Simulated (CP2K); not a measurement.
# Core excitations of fluoroallene at the F K edge

The F K edge of one free molecule of fluoroallene (C₃H₃F), computed by linear-response time-dependent DFT in CP2K (PBE with 45 % exact exchange, aug-cc-pVDZ basis) at a relaxed geometry; the core level is corrected by the GW2X method. Each line is drawn as a Gaussian of 0.6 eV full width. The dashed line marks the ionisation threshold.

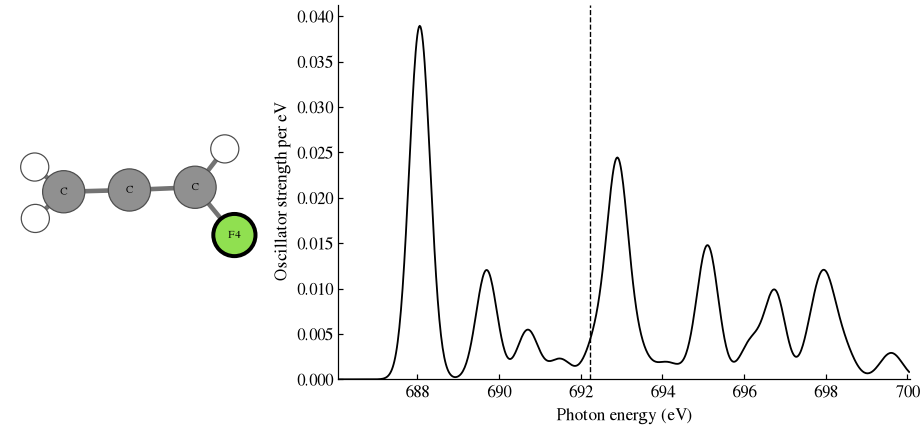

The first maximum lies at 688.1 eV, 4.2 eV below the threshold at 692.2 eV. Measured lines are widened by vibrations, which aren't included, and lines and thresholds may lie up to about 3 eV away. Past the threshold the finite basis replaces the continuum by separate lines, which shouldn't be read one by one.

Cost of the run (CP2K, core-level spectrum, PBEh(45%), all-electron, C3H3F, 7 atoms, basis aug-cc-pVDZ): 11 s of wall time on 2 threads of Arm Neoverse V2, shared host.
